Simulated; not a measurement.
## GeSiH: geometry relaxation (part 1 of 2)

The run: geometry relaxation of GeSiH (slab, 3 atoms in the cell). Method and program: DFT PBE+D3(BJ), scalar-relativistic, plane waves, PAW, PAW set soft_1, spin-polarised.

The input holds or restrains some coordinates. Figures and captions count atoms from 1; the log counts them from 0 in places.

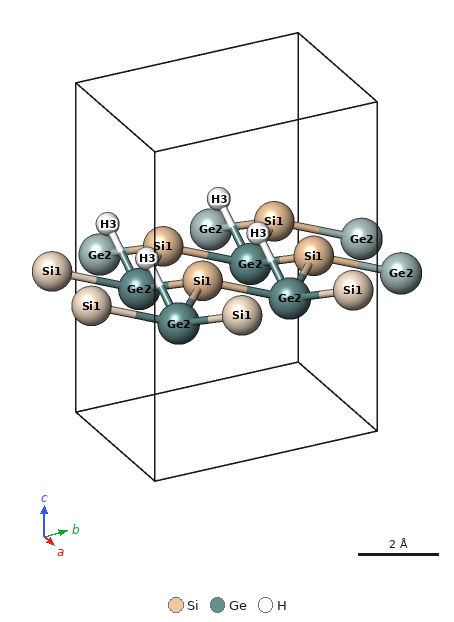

*The input geometry (ball-and-stick view of the 2 × 2 repeat of the cell, with the vacuum cut short, seen slightly off an axis; neighbours outside the cell are drawn fainter; atoms are numbered from 1 in the order of the input).*

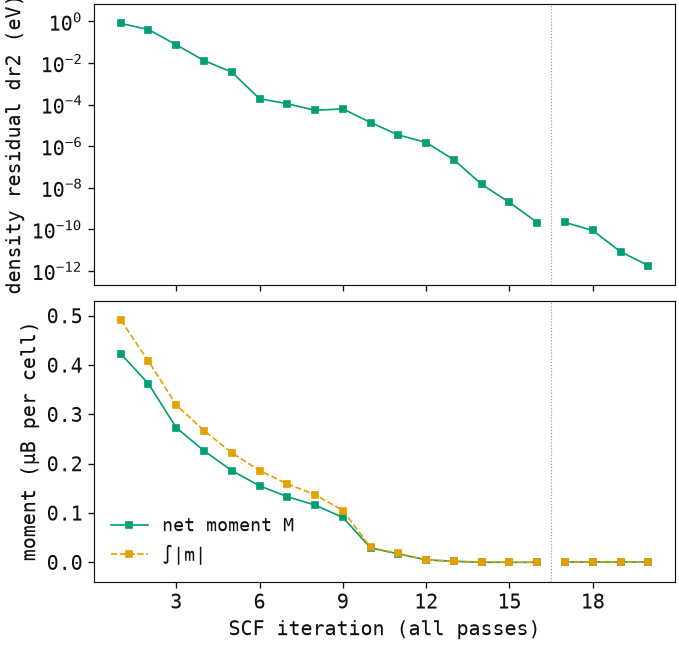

*Convergence of the self-consistent field: density residual dr2 and magnetic moment against the SCF iteration. The dotted lines part the SCF passes of the relaxation: geometry steps, rejected trials and re-solves on a re-selected basis.*

The passes take 16 and 4 iterations. The net moment goes from 0.4 to 0.0 μB per cell, and ∫|m| falls to zero.

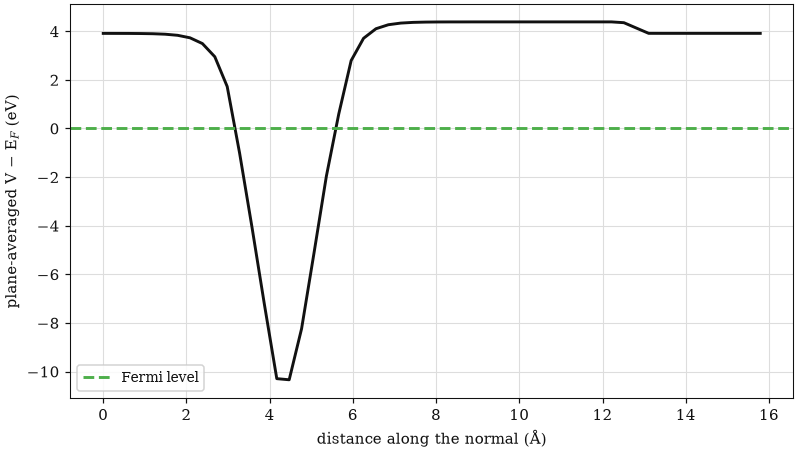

*Plane average of the electrostatic potential energy of an electron across the cell, from the Fermi level.*

The vacuum level lies 4.39 eV above the Fermi level on the upper side and 3.91 eV on the lower.

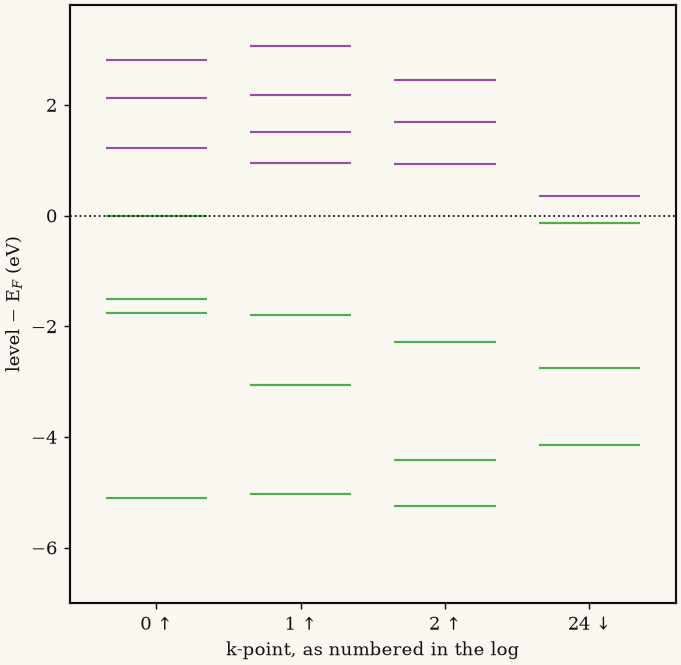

*Kohn–Sham levels near the Fermi level (dotted) at the few k-points that the log prints; levels within 0.02 eV of each other stand side by side.*

The system is metallic on the full mesh.

The input and output of the run follow.

### Input
```yaml
crystal:
  lattice:
    - [3.9206508983, 0.0, 0.0]
    - [-1.9603254491, 3.3953832773, 0.0]
    - [0.0, 0.0, 16.0880098198]
  atoms:
    - { symbol: Si, position: [0.3333333333, 0.6666666667, 0.2851819381] }
    - { symbol: Ge, position: [0.6666666667, 0.3333333333, 0.2486323694] }
    - { symbol: H, position: [0.3333333333, 1.1666666667, 0.3412649735], spin: 1.0 }
basis:
  ecutwfc: 420
kpoints:
  mp_grid: { grid: [9, 9, 1] }
hamiltonian:
  xc: pbe
  pseudopotentials: { kind: paw, paw: { folder: soft_1 } }
  dispersion: d3bj
scf:
  occupations: { method: gaussian, width: 0.1 }
output:
  forces: true
  eigenvalues: true
  populations: true
magnetization:
  spin_polarized: true
relax:
  adjacent_minimum: "off"
  f_tol: 0.025
  max_steps: 16
  constraints: [{ sites: [0, 1] }, { sites: [2], fix: xy }]
efield:
  axis: 3
  dipole_correction: true
  ramp_width: 0.04
```

Run as:
```bash
dft run input.yaml --threads 1 --pin off --max-ram 3072MiB --backend cpu --events-out ev --progress --plain --runs-dir out
```

### Output
```
Engine: dft, x86_64-unknown-linux-gnu
Pseudopotentials: kind: paw
Pseudopotential: Si, paw, valence charge 4, recommended cutoff 420 eV (normal), [file]
Pseudopotential: Ge, paw, valence charge 14, recommended cutoff 420 eV (normal), [file]
Pseudopotential: H, paw, valence charge 1, recommended cutoff 420 eV (normal), [file]
Functional definition: PBE
  parameter kappa = 0.804
  parameter beta = 0.06672455060314922
  exchange = pbe_x(kappa = kappa, mu = beta*pi^2/3)
  correlation = pbe_c(beta = beta)
Crystal: 3 atoms, lattice volume = 214.165 Å³
Basis set: ecut = 420 eV, 4229 PW (Γ), exchange–correlation on 54×54×216 points (8 copies of the dense FFT grid, shifted against one another)
Bands: 14, of which v1, the nominal top of the filled ones, is band 10 counted from 1 (9 counted from 0)
Symmetry: 2 space group operations
k-points: 25 of 81 (time reversal used)
Non-local potential: Si, projectors of the file, l = 0: 2, l = 1: 2, l = 2: 1
Non-local potential: Ge, projectors of the file, l = 0: 2, l = 1: 2, l = 2: 3, l = 3: 1
Non-local potential: H, projectors of the file, l = 0: 2, l = 1: 1
PAW form: soft (Blöchl's): semilocal exchange-correlation on the pseudo side does not see the compensation charge
PAW one-centre angular grid: Si, 110 points (default); XC on 64 Gauss nodes
PAW one-centre angular grid: Ge, 590 points (default); XC on 64 Gauss nodes
PAW one-centre angular grid: H, 110 points (default); XC on 64 Gauss nodes
Initial density: superposition of atomic densities (neutral atoms: chi_scale 0, normalization atom)
Starting moments: Σ|m| = 1 μB on 1 of 3 sites
Initial wavefunctions: pseudopotential atomic-orbital guess
Functional: x = pbe(κ = 0.804, μ = 0.2195149727645171), c = pbe(β = 0.06672455060314922)
```

Timing: the PBE+D3(BJ) relaxation behind this (3 atoms in its input) needed 25 s on one thread of Intel Xeon 6975P-C (Granite Rapids), with a peak memory of 0.53 GiB. The host was shared, and the program was a development build.
